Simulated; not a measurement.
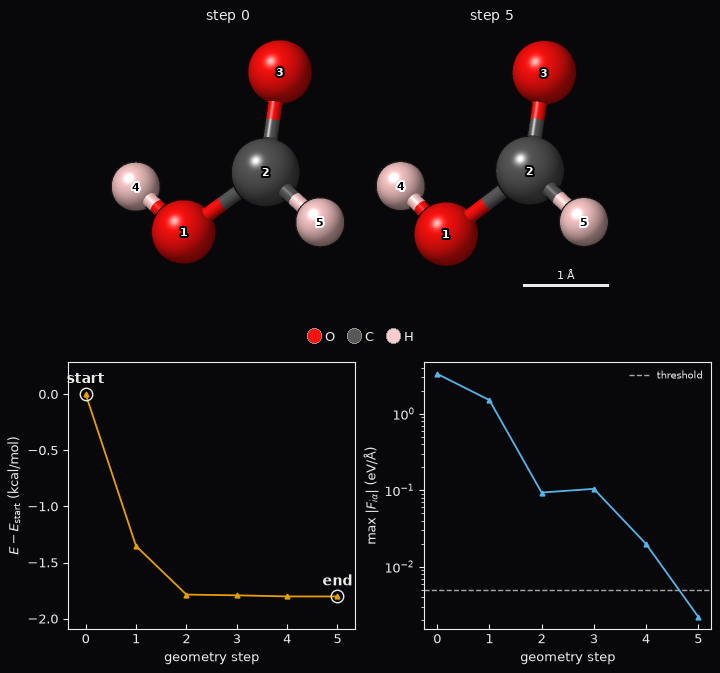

First and last geometry of a relaxation of CH2O2, with the history of the run. The picture is a ball-and-stick view, seen at a tilt.

Level of theory: RKS PBE0-D4/def2-TZVP.

Input
```yaml
crystal:
  periodic: [false, false, false]
  atoms:
    - {symbol: O, position_ang: [0.366394, 0.357596, 1.416238]}
    - {symbol: C, position_ang: [-0.180000, -0.159357, 0.365366]}
    - {symbol: O, position_ang: [0.149590, 0.124034, -0.778440]}
    - {symbol: H, position_ang: [1.063652, 0.992394, 1.175748]}
    - {symbol: H, position_ang: [-0.966645, -0.875414, 0.621603]}
basis:
  gaussian: {orbitals: def2-TZVP}
hamiltonian: {xc: pbe0, dispersion: d4}
relax: {f_tol: 0.005, max_steps: 200}
```

Run as
```bash
dft run in.yaml --threads 4 --pin off --events-out ev --progress --plain --max-ram 9574MiB
```

Question: Read the history and describe the run.

Answer: It converged. After 5 geometry steps the energy has fallen by 1.80 kcal/mol. Largest force component: 3.3 eV/Å at the start, 0.0022 eV/Å at the end. The largest move after the best rigid fit is that of O1, 0.031 Å. By element the largest moves are O 0.031 Å, C 0.023 Å, H 0.015 Å. Near-neighbour distances that change, for instance: O1–C2 1.292 → 1.335 Å, C2–O3 1.224 → 1.194 Å, C2–H5 1.094 → 1.099 Å. Among the angles between lasting bonds that change: C2–O1–H4 111.3° → 107.3°, O1–C2–H5 112.0° → 109.7°. The run took 2 s on 4 threads of AMD EPYC 9R45 96-Core, on a shared host.
